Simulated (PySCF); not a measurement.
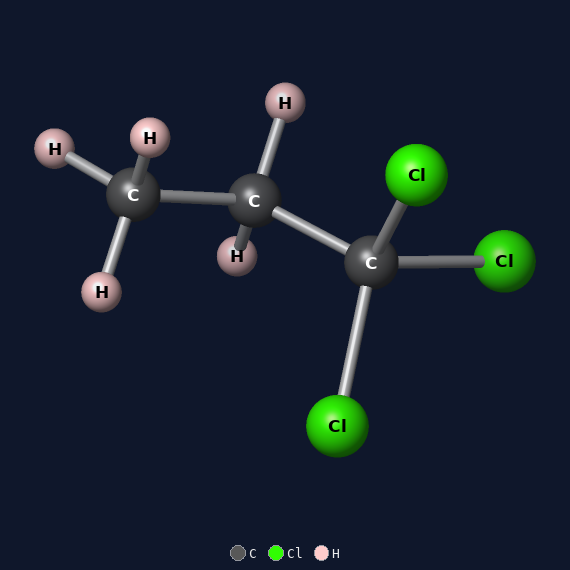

A ball-and-stick model of a molecule. Every bond is drawn as one stick, whatever its order.

Computed geometry: PBE0-D3(BJ)/def2-SVP optimisation. No frequency run is at hand to confirm it as a minimum.

Describe the molecule.

Formula C₃H₅Cl₃. As SMILES it reads `CCC(Cl)(Cl)Cl`. It has no ring. Among its groups: C–Cl bond. The point group is Cs. Coordination: 3 C tetrahedral.

Run time: the PBE0-D3(BJ)/def2-SVP geometry optimisation behind this (11 atoms in its input) took 23 s on one thread (processor not recorded).
